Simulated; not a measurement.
**SrO: single-point calculation**

- system: SrO (Pm-3m, 2 atoms in the cell)
- method: DFT, PBE, plane waves, PAW, no spin polarisation

The structure was built on a prototype by a generator. The geometry comes from this level: r2SCAN. It belongs to a series of runs on one base structure; here: basis.ecutwfc = 300. Figures and captions count atoms from 1; the log counts them from 0 in places.

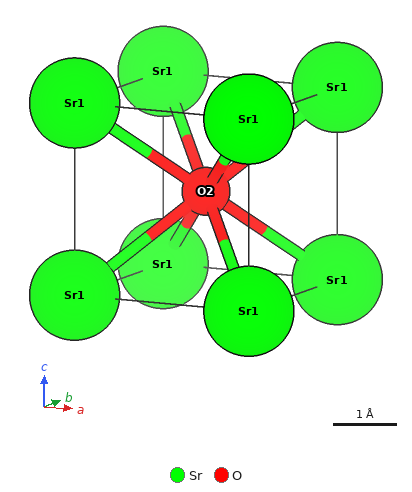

**Figure 1.** The structure as given in the input (ball-and-stick view of the cell of the calculation, seen slightly off an axis; atoms are numbered from 1 in the order of the input).

The input
```yaml
crystal:
  lattice:
    - [3.1028650671, 0.0, 0.0]
    - [0.0, 3.1028650671, 0.0]
    - [0.0, 0.0, 3.1028650671]
  atoms:
    - { symbol: Sr, position: [0.0, 0.0, 0.0] }
    - { symbol: O, position: [0.5, 0.5, 0.5] }
kpoints:
  mp_grid: { grid: [6, 6, 6] }
hamiltonian:
  xc: pbe
scf:
  occupations: { method: fixed }
  n_extra_bands: 4
output:
  forces: true
  stress: true
  eigenvalues: true
basis:
  ecutwfc: 300
```

Launched with:
```bash
dft run input.yaml --threads 4 --pin off --max-ram 3686MiB --backend cpu --events-out ev --progress --plain --runs-dir out
```

Log
```
Warning: basis.ecutwfc = 300 eV is below the records' recommended 420 eV, and the density's cutoff is lower with it unless basis.ecutrho_ratio is high enough to keep the records' density cutoff: compare with a run at a higher cutoff
scf.n_extra_bands = 4 over 8 filled bands (N_el = 16.0): the run solves 12 bands
Engine: dft, aarch64-unknown-linux-gnu
Pseudopotentials: kind: paw
Pseudopotential: Sr, paw, valence charge 10, recommended cutoff 420 eV (normal), Sr.paw
Pseudopotential: O, paw, valence charge 6, recommended cutoff 420 eV (normal), O.paw
Functional definition: PBE
  parameter kappa = 0.804
  parameter beta = 0.06672455060314922
  exchange = pbe_x(kappa = kappa, mu = beta*pi^2/3)
  correlation = pbe_c(beta = beta)
Crystal: 2 atoms, lattice volume = 29.874 Å³
Basis set: ecut = 300 eV, 365 PW (Γ), exchange–correlation on 36×36×36 points (8 copies of the dense FFT grid, shifted against one another)
Bands: 12, of which v1, the nominal top of the filled ones, is band 8 counted from 1 (7 counted from 0)
Symmetry: 48 space group operations
Space group: Pm-3m (ITA 221), of the structure as read, at distance tolerance 3.1e-5 Å
k-points: 20 of 216
Non-local potential: Sr, projectors of the file, l = 0: 3, l = 1: 2, l = 2: 2
Non-local potential: O, projectors of the file, l = 0: 2, l = 1: 2, l = 2: 1
PAW form: soft (Blöchl's): semilocal exchange-correlation on the pseudo side does not see the compensation charge
PAW one-centre angular grid: Sr, 110 points (default); XC on 64 Gauss nodes
PAW one-centre angular grid: O, 110 points (default); XC on 64 Gauss nodes
Initial density: superposition of atomic densities (neutral atoms: chi_scale 0, normalization atom), corrected by the library's trained network
Initial wavefunctions: pseudopotential atomic-orbital guess
Functional: x = pbe(κ = 0.804, μ = 0.2195149727645171), c = pbe(β = 0.06672455060314922)
SCF iter   1: F=—  HF=-4113.351149 eV  |F-HF|=—  |Δ(HF+E_count)|=         —  Δρ=1.39e-2  dr2=1.25e-2  ethr=1.77e-3  ⟨swp⟩=6.2  Hψ=1518  notcnv=0  defer=31
preconditioner: auto → none  [insulator: Δε(μ)=2.818 eV  Ē_g=16.391 eV  n_scr=6 (ndim 8)  ℏωp=25.4 eV  f_vac=0.000  ε∞_Penn≈3.4]
SCF iter   2: F=—  HF=-4113.351856 eV  |F-HF|=—  |Δ(HF+E_count)|=   7.07e-4  Δρ=5.80e-3  dr2=5.05e-3  ethr=7.81e-5  ⟨swp⟩=2.0  Hψ=534  notcnv=0  defer=37
SCF iter   3: F=—  HF=-4113.352817 eV  |F-HF|=—  |Δ(HF+E_count)|=   9.62e-4  Δρ=4.23e-3  dr2=2.63e-3  ethr=3.16e-5  ⟨swp⟩=2.1  Hψ=353  notcnv=0  defer=37
SCF iter   4: F=—  HF=-4113.352606 eV  |F-HF|=—  |Δ(HF+E_count)|=   2.11e-4  Δρ=6.45e-4  dr2=4.10e-5  ethr=1.64e-5  ⟨swp⟩=2.0  Hψ=355  notcnv=0  defer=38
SCF iter   5: F=—  HF=-4113.352481 eV  |F-HF|=—  |Δ(HF+E_count)|=   1.26e-4  Δρ=8.48e-5  dr2=1.35e-6  ethr=2.56e-7  ⟨swp⟩=2.0  Hψ=403  notcnv=0  defer=25
SCF iter   6: F=—  HF=-4113.352482 eV  |F-HF|=—  |Δ(HF+E_count)|=   9.72e-7  Δρ=3.99e-5  dr2=3.68e-7  ethr=8.42e-9  ⟨swp⟩=2.0  Hψ=398  notcnv=0  defer=25
SCF iter   7: F=-4113.352482 eV  HF=-4113.352482 eV  |F-HF|=1.69e-8  |Δ(HF+E_count)|=   7.92e-8  Δρ=1.07e-5  dr2=2.51e-8  ethr=6.25e-10  ⟨swp⟩=6.5  Hψ=1478  notcnv=0
SCF 1 converged in 7 iterations: F = -4113.352482 eV  dr2 = 2.51e-8
  greatest PAW one-centre occupation: 0.986 electrons in one spin orbital (limit 2), on the Sr atom at site 0 (counted from 0), in its partial waves of l = 0
```

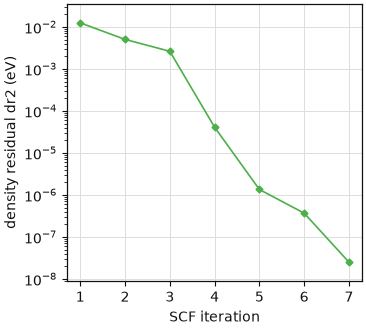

**Figure 2.** Convergence of the self-consistent field: density residual dr2 against the SCF iteration. The residual falls at every step.

```
SCF converged after 7 iterations
Free energy (F): -4113.352482 eV
Harris-Foulkes:  -4113.352482 eV  (|F-HF|=1.69e-8)
Internal energy: -4113.352482 eV  (E = F + TS)
E sigma→0 (E₀):  -4113.352482 eV
Fermi energy:    10.243651 eV
--- Per-component energies (eV) ---
  E_band       = -34.343953
  E_kinetic    = 426.146334
  E_local      = -760.080756  (includes V_loc(G=0)·N_el)
  E_nonlocal   = 247.060361
  E_hartree    = 194.050547
  E_xc         = -250.494626
  E_vxc        = -260.705642  (∫ρ·V_xc dr)
  E_paw        = -2851.378136  (= ΣΔE_a)
  E_vpaw       = -74.870960  (= ΣTr[D̂ρ^β])
  E_aug_tail   = 0.009555  (compensation charges beyond the density's cutoff)
  E_ewald      = -1118.665761
  E_smearing   = -0.000000  (= −TS)
  E_closure    = -0.000000  (closes the sum)
  Σ components = -4113.352482   (vs F -4113.352482, Δ=0.00e0)
--- Forces (eV/Å), atoms counted from 1 ---
  atom   1  Sr    -0.00000000     0.00000000     0.00000000
  atom   2  O      0.00000000    -0.00000000    -0.00000000
  max |Σ_I F_I| component: 8.28e-30 eV/Å
--- Stress (GPa, compression-positive) ---
        2.314788       0.000000       0.000000
        0.000000       2.314788       0.000000
        0.000000       0.000000       2.314788
  P = ⅓ Tr σ = 2.3148 GPa (23.148 kbar)
--- Band table (eV; the first three rows and the last of 20) ---
  k-point 0: bands = ["-23.5180", "-5.4807", "-4.7034", "-4.7034", "-4.7034", "10.2098", "10.2098", "10.2098", "13.0804", "13.0804", "14.9765", "20.8991"]
  k-point 1: bands = ["-23.4630", "-6.1892", "-4.6522", "-4.6522", "-4.2701", "9.2432", "10.0854", "10.0854", "13.3202", "14.3321", "16.0972", "20.4671"]
  k-point 2: bands = ["-23.3501", "-7.1154", "-4.5479", "-4.5479", "-3.8289", "7.8749", "9.7845", "9.7845", "13.8834", "16.7023", "18.5560", "19.8784"]
  k-point 19: bands = ["-22.8965", "-5.8076", "-5.8076", "-5.8076", "-4.7845", "7.3328", "7.3328", "7.3328", "18.6236", "18.6236", "18.6236", "23.6635"]
```

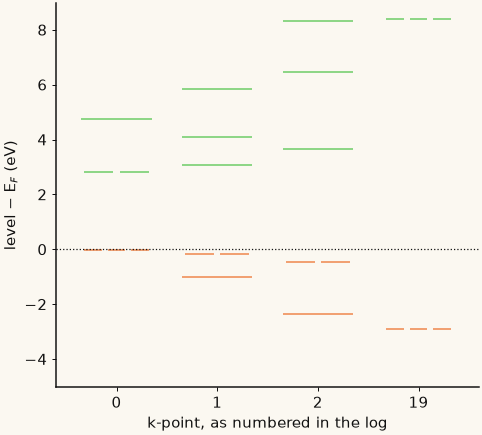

**Figure 3.** Kohn–Sham levels near the Fermi level (dotted) at the few k-points that the log prints; levels within 0.02 eV of each other stand side by side. Among these points the highest filled and lowest empty levels are 2.87 eV apart; the gap on the full mesh, 2.84 eV, has an edge at a point that isn't printed.

Results in brief

| quantity | value |
| --- | --- |
| outcome | converged |
| space group (tolerance 0.01 Å) | Pm-3m (221) |
| electrons treated | 16 |
| free energy | −4113.3525 eV |
| Fermi energy | 10.244 eV |
| gap on the k-point mesh | 2.84 eV |
| pressure | 2.31 GPa |
| largest force (length of the vector) | under 0.001 eV/Å |
| hardware | 4 threads of an Arm (aarch64) CPU, shared host |
| peak memory | 0.24 GiB |

Notes

Settings chosen away from the usual ones: basis.ecutwfc = 300. The program warns: the cutoff is below the recommended one.

The run behind this (2 atoms in its input) took 0.21 s on 4 threads (processor not recorded). The program was a development build.
